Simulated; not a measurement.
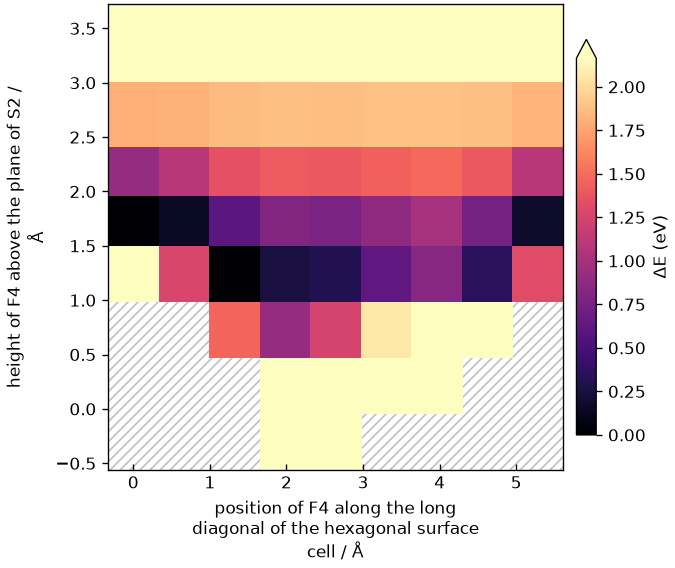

Energy landscape of F on a two-dimensional sheet of PtS₂ of the 1H type (3 atoms of substrate and one adsorbate in a 1 × 1 cell). F is moved along a line over the surface and along the normal, above a rigid substrate. The first coordinate is: position of F4 along the long diagonal of the hexagonal surface cell, from above S2; the second: height of F4 above the plane of S2. The grid has 9 × 8 points. At 15 points there is no value (left out of the scan, as a rule where atoms come close). Points are written as (first, second). Energies: eV, counted from the lowest grid point. Theory: DFT PBE+D3(BJ), scalar-relativistic, plane waves, PAW. Settings: cutoff 420 eV, k-mesh 9×9×1, gaussian smearing 0.1 eV, spin-polarised.

Drawn: one coloured cell a grid point, one colour for all values above the top of the scale, hatched blanks where no value was computed. 

Question: Describe this landscape.

Answer: The lowest grid point is at (1.32 Å, 1.25 Å) [nearest 1 S at 1.82 Å]. Other grid points that lie below all their neighbours: (0.00 Å, 1.77 Å) [nearest 1 S at 1.77 Å] (0.015 eV higher). The highest grid point, (3.96 Å, 0.22 Å) [nearest 1 Pt at 1.64 Å], lies 8.57 eV above the lowest.

The input of one point:

```yaml
crystal:
  lattice:
    - [3.4284635896, 0.0, 0.0]
    - [-1.7142317948, 2.9691365645, 0.0]
    - [0.0, 0.0, 19.83450299]
  atoms:
    - { symbol: Pt, position: [0.0, 0.0, 0.2731226236] }
    - { symbol: S, position: [0.3333333333, 0.6666666667, 0.3445764683] }
    - { symbol: S, position: [0.3333333333, 0.6666666667, 0.201668779] }
    - { symbol: F, position: [0.5555555556, 0.4444444444, 0.4075979617], spin: 1.0 }
basis:
  ecutwfc: 420
kpoints:
  mp_grid: { grid: [9, 9, 1] }
hamiltonian:
  xc: pbe
  pseudopotentials: { kind: paw, paw: { folder: soft_1 } }
  dispersion: d3bj
scf:
  occupations: { method: gaussian, width: 0.1 }
output:
  forces: true
  eigenvalues: true
  populations: true
magnetization:
  spin_polarized: true
efield:
  axis: 3
  dipole_correction: true
  ramp_width: 0.04
```

Each point was launched as `dft run input.yaml --threads 1 --pin off --max-ram 3072MiB --backend cpu --events-out ev --progress --plain --runs-dir out`. The whole map (57 points run) took 68 min on 1 thread of Arm Neoverse N1 (shared host).
